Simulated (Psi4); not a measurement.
# CCSD/def2-SVP (core potential) run of CH3Cl2Pb− (SMILES [CH3][Pb-]([Cl])[Cl])

What is the energy change on altering one bond length of CH3Cl2Pb− at CCSD/def2-SVP (core potential)? 

The results are computed with Psi4 1.11.

1 further run of the same task is left out (set aside as unsound or not needed).

## 1. The molecule

CH3Cl2Pb−: 7 atoms, total charge -1, spin state singlet. SMILES: `[CH3][Pb-]([Cl])[Cl]`. Geometry: a GFN2-xTB relaxation, a rough one for these elements and not checked as a minimum.

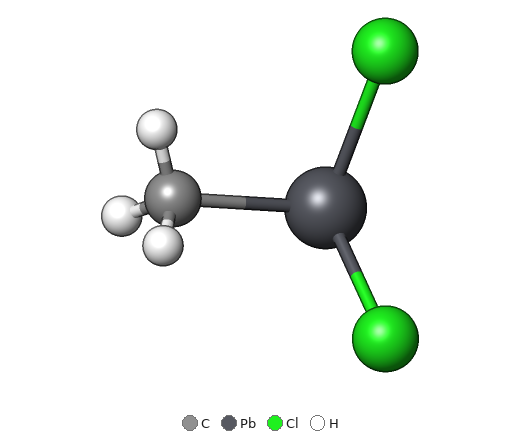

Viewed from a chosen angle; carbon grey, lead dark grey, chlorine green, hydrogen white.

## 2. The energy at CCSD/def2-SVP (core potential)

Input file ch3cl2pb.json:

```json
{
  "schema_name": "qcschema_input",
  "schema_version": 1,
  "molecule": {
    "schema_name": "qcschema_molecule",
    "schema_version": 2,
    "symbols": ["C", "Pb", "Cl", "Cl", "H", "H", "H"],
    "geometry": [-1.95295636, -0.00321253, -0.01948308, 2.19533263, 0.00325033, -1.85758188, 3.86666311, -3.96213207, 0.54613085, 3.84636745, 3.9784782, 0.54467576, -3.36847461, -0.27355675, -1.49282695, -2.38300133, 1.76387036, 0.92823347, -2.20396868, -1.50667864, 1.35085182],
    "molecular_charge": -1,
    "molecular_multiplicity": 1,
    "fix_symmetry": "c1"
  },
  "driver": "energy",
  "model": {
    "method": "ccsd",
    "basis": "def2-SVP"
  },
  "keywords": {
    "reference": "rhf",
    "puream": true,
    "e_convergence": 1e-09,
    "d_convergence": 1e-08,
    "scf_type": "pk",
    "num_frozen_docc": 15
  }
}
```

Command:

```bash
$ psi4 --qcschema ch3cl2pb.json -n 1 --memory 1600MB
```

stdout (excerpt; [...] marks lines left out):

```text
[...]
    !!!  WARNING: ECP capability is in beta. Please check occupations closely.  !!!
[...]
  Running in c1 symmetry.
[...]
  Nuclear repulsion =  280.760177241920758
[...]
  Multiplicity = 1
[...]
  Nalpha       = 33
  Nbeta        = 33
[...]
    Number of basis functions: 91
[...]
   @RHF iter   1: -1150.11270419956782   -2.30814e+00   5.42340e-03 DIIS/ADIIS
[...]
   @RHF iter  12: -1150.26685641137669   -2.95586e-12   2.68457e-09 DIIS
[...]
    Orbital Energies [Eh]
    ---------------------
    Doubly Occupied:
       1A   -104.549648     2A   -104.549472     3A    -11.054701
       4A    -10.310776     5A    -10.310599     6A     -7.785049
       7A     -7.784875     8A     -7.783675     9A     -7.783575
      10A     -7.783500    11A     -7.783398    12A     -6.009387
      13A     -3.694915    14A     -3.694862    15A     -3.688572
      16A     -0.927339    17A     -0.920129    18A     -0.914564
      19A     -0.909324    20A     -0.909262    21A     -0.833211
      22A     -0.821190    23A     -0.745251    24A     -0.443250
      25A     -0.386991    26A     -0.384653    27A     -0.268257
      28A     -0.255931    29A     -0.248603    30A     -0.238632
      31A     -0.233432    32A     -0.217964    33A     -0.139184
[...]
  @RHF Final Energy: -1150.26685641137669
   => Energetics <=
    Nuclear Repulsion Energy =            280.7601772419207578
    One-Electron Energy =               -2233.3257247957672007
    Two-Electron Energy =                 802.2986911424698064
    Total Energy =                      -1150.2668564113766934
[...]
 Multipole Moments:
 ------------------------------------------------------------------------------------
     Multipole            Electronic (a.u.)      Nuclear  (a.u.)        Total (a.u.)
 ------------------------------------------------------------------------------------
 L = 1.  Multiply by 2.5417464519 to convert [e a0] to [Debye]
 Dipole X            :         -6.3354905            5.5674189           -0.7680715
 Dipole Y            :         -0.0536036            0.0491352           -0.0044684
 Dipole Z            :        -57.3129332           55.4820960           -1.8308372
 Magnitude           :                                                    1.9854266
[...]
      * MP2 total energy                      = -1150.776797247789546
[...]
      * CCSD total energy                     = -1150.824320783297708
[...]
```

The result, in JSON:

```text
{
 "driver": "energy",
 "model": {
  "method": "ccsd",
  "basis": "def2-SVP"
 },
 "success": true,
 "return_result": -1150.8243207832977,
 "properties": {
  "calcinfo_nbasis": 91,
  "calcinfo_nmo": 91,
  "calcinfo_nalpha": 33,
  "calcinfo_nbeta": 33,
  "calcinfo_natom": 7,
  "nuclear_repulsion_energy": 280.76017724192076,
  "return_energy": -1150.8243207832977,
  "scf_one_electron_energy": -2233.325724795767,
  "scf_two_electron_energy": 802.2986911424698,
  "scf_dipole_moment": [-0.7680715333953811, -0.004468418778639002, -1.8308372316897277],
  "scf_total_energy": -1150.2668564113767,
  "scf_iterations": 12,
  "mp2_same_spin_correlation_energy": -0.13000185442156115,
  "mp2_opposite_spin_correlation_energy": -0.3799389819865911,
  "mp2_singles_energy": -6.017356545420157e-28,
  "mp2_doubles_energy": -0.5099408364081522,
  "mp2_correlation_energy": -0.5099408364081522,
  "mp2_total_energy": -1150.7767972477895,
  "ccsd_same_spin_correlation_energy": -0.12418687451642307,
  "ccsd_opposite_spin_correlation_energy": -0.43327749739972643,
  "ccsd_singles_energy": 0.0,
  "ccsd_doubles_energy": -0.5574643719161495,
  "ccsd_correlation_energy": -0.5574643719161494,
  "ccsd_total_energy": -1150.8243207832977,
  "ccsd_iterations": 16
 }
}
```

Run time: 29 s. Hardware: 1 thread of AMD EPYC 7R13 (Zen 3), shared host; peak memory 0.56 GiB.

## 3. The distorted shape

Input file input.in:

```
memory 1.6 GB

molecule molecule1 {
  -1 1
  C     -0.927192     0.634802    -0.590450
  Pb     1.267988     0.638222    -1.563130
  Cl     2.152418    -1.460168    -0.291140
  Cl     2.141678     2.741822    -0.291910
  H     -1.676252     0.491742    -1.370110
  H     -1.154762     1.569902    -0.088940
  H     -1.166290    -0.797300     0.714840
  symmetry c1
}

set globals {
  basis def2-SVP
  reference rhf
  puream true
  e_convergence 1e-09
  d_convergence 1e-08
  scf_type pk
  num_frozen_docc 15
}

energy("ccsd")
print_variables()
```

Command:

```bash
$ psi4 input.in input.out -n 1
```

input.out (excerpt; [...] marks lines left out):

```text
[...]
    !!!  WARNING: ECP capability is in beta. Please check occupations closely.  !!!
[...]
  Running in c1 symmetry.
[...]
  Nuclear repulsion =  278.309090631606750
[...]
  Multiplicity = 1
[...]
  Nalpha       = 33
  Nbeta        = 33
[...]
    Number of basis functions: 91
[...]
   @RHF iter   1: -1149.92568227369975   -2.47743e+00   5.75434e-03 DIIS/ADIIS
[...]
   @RHF iter  13: -1150.13406662844091   -3.63798e-12   4.21939e-09 DIIS
[...]
    Orbital Energies [Eh]
    ---------------------
    Doubly Occupied:
       1A   -104.559953     2A   -104.553866     3A    -11.129035
       4A    -10.321036     5A    -10.314858     6A     -7.795294
       7A     -7.793899     8A     -7.793811     9A     -7.789137
      10A     -7.787681    11A     -7.787565    12A     -6.024456
      13A     -3.709725    14A     -3.709485    15A     -3.704482
      16A     -0.940874    17A     -0.935183    18A     -0.929392
      19A     -0.924993    20A     -0.924529    21A     -0.840759
      22A     -0.827117    23A     -0.729679    24A     -0.455368
      25A     -0.416104    26A     -0.280836    27A     -0.270804
      28A     -0.256127    29A     -0.249125    30A     -0.238697
      31A     -0.232600    32A     -0.215825    33A     -0.151440
[...]
  @RHF Final Energy: -1150.13406662844091
   => Energetics <=
    Nuclear Repulsion Energy =            278.3090906316067503
    One-Electron Energy =               -2227.6988403111122352
    Two-Electron Energy =                 799.2556830510645796
    Total Energy =                      -1150.1340666284409053
[...]
 Multipole Moments:
 ------------------------------------------------------------------------------------
     Multipole            Electronic (a.u.)      Nuclear  (a.u.)        Total (a.u.)
 ------------------------------------------------------------------------------------
 L = 1.  Multiply by 2.5417464519 to convert [e a0] to [Debye]
 Dipole X            :         -5.7503166            5.4115095           -0.3388071
 Dipole Y            :          1.4403025           -0.8846982            0.5556043
 Dipole Z            :        -58.7905399           56.3332390           -2.4573010
 Magnitude           :                                                    2.5420099
[...]
      * MP2 total energy                      = -1150.651615011935291
[...]
      * CCSD total energy                     = -1150.708004087098743
[...]
```

Wall time 35 s (1 thread of AMD EPYC 7R13 (Zen 3), shared host); peak memory 0.56 GiB.

## 4. Results

Level: CCSD/def2-SVP (core potential), 15 core orbitals frozen.

| quantity | value |
| --- | --- |
| first shape: total energy | -1150.82432 Eh |
| first shape: HOMO energy (Hartree–Fock orbitals) | -3.79 eV |
| first shape: LUMO energy (Hartree–Fock orbitals) | 6.58 eV |
| first shape: HOMO–LUMO gap (to an unbound level, set by the basis) | 10.37 eV |
| first shape: correlation energy (15 core orbitals frozen) | -557.5 mEh |
| first shape: T1 diagnostic | 0.011 |
| distorted shape: total energy | -1150.70800 Eh |
| distorted shape: HOMO energy (Hartree–Fock orbitals) | -4.12 eV |
| distorted shape: LUMO energy (Hartree–Fock orbitals) | 5.72 eV |
| distorted shape: HOMO–LUMO gap (to an unbound level, set by the basis) | 9.84 eV |
| distorted shape: correlation energy (15 core orbitals frozen) | -573.9 mEh |
| distorted shape: T1 diagnostic | 0.017 |
| energy change with the C1–H7 bond stretched from 1.085 to 1.952 Å | 3.165 eV |

With the C1–H7 bond stretched from 1.085 to 1.952 Å the energy rises by 3.17 eV (305 kJ/mol). The first shape isn't relaxed at this level, so the change isn't measured from a minimum.
